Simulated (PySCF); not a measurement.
**CHNO (cyanic acid): CCSDT/STO-6G**

Wanted: the energy of CHNO (cyanic acid). Input form: a Python script.

The results are computed with PySCF 2.14.0.

## Step 1: Starting point

The species is CHNO (4 atoms), typed as a singlet with charge 0. As SMILES, `N#CO`. The coordinates come from a PBE0-D4/def2-TZVP relaxation.

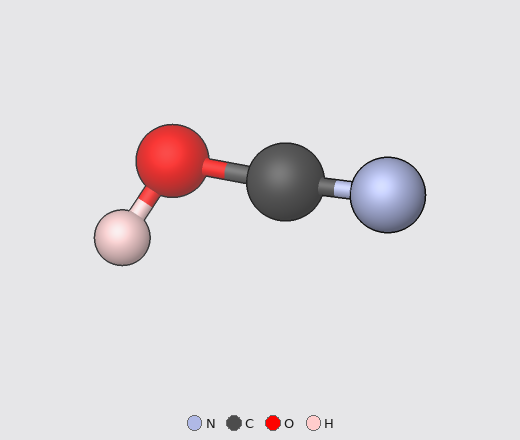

Viewed from a chosen angle; nitrogen light blue, carbon dark grey, oxygen red, hydrogen pink.

## Step 2: A single-point energy at CCSDT/STO-6G

Input file job.py:

```python
# N#CO
from pyscf import gto, cc

system = gto.Mole()
system.atom = 'N -1.343020 -0.163260 0.884430; C -0.431900 0.072570 0.218870; O 0.558270 0.398850 -0.541130; H 1.216640 -0.308160 -0.562170'
system.verbose = 3
system.max_memory = 1860
system.basis = 'sto-6g'
system.build()

mf = system.RHF()
mf.conv_tol = 1e-10
mf.kernel()
if not mf.converged:
    mf = mf.newton().run(mf.mo_coeff, mf.mo_occ)

mycc = cc.CCSDT(mf, frozen=3)
mycc.kernel()
etot = mycc.e_tot
print('E(%s) = %.9f' % ('CCSDT', etot))
```

On the command line:

```
$ OMP_NUM_THREADS=1 python job.py
```

The program printed:

```text
converged SCF energy = -167.1122637741
_make_eris_incore_RCCSDT

WARN: A large `blksize` is being used, which may cause large memory consumption
      for storing contraction intermediates. If memory is sufficient, consider using
      `pyscf.cc.rccsdt_highm.RCCSDT` instead.

RCCSDT converged
E(RCCSDT) = -167.3156957576408   E_corr = -0.2034319835404401
E_corr(same-spin) = -0.0330306283846749
E_corr(oppo-spin) = -0.170401355155765
E(CCSDT) = -167.315695758
```

It took 1.2 s on 1 thread of Arm Neoverse V2, shared host; peak memory 0.12 GiB.

## Step 3: Summary of results

Level: CCSDT/STO-6G, 3 core orbitals frozen.

| quantity | value |
| --- | --- |
| total energy | -167.31570 Eh |
| dipole moment (Hartree–Fock density) | 3.17 D |
| HOMO energy (Hartree–Fock orbitals) | -10.25 eV |
| LUMO energy (Hartree–Fock orbitals) | 9.50 eV |
| HOMO–LUMO gap (Hartree–Fock orbitals) | 19.75 eV |
| correlation energy (3 core orbitals frozen) | -203.4 mEh |
| T1 diagnostic | 0.010 |
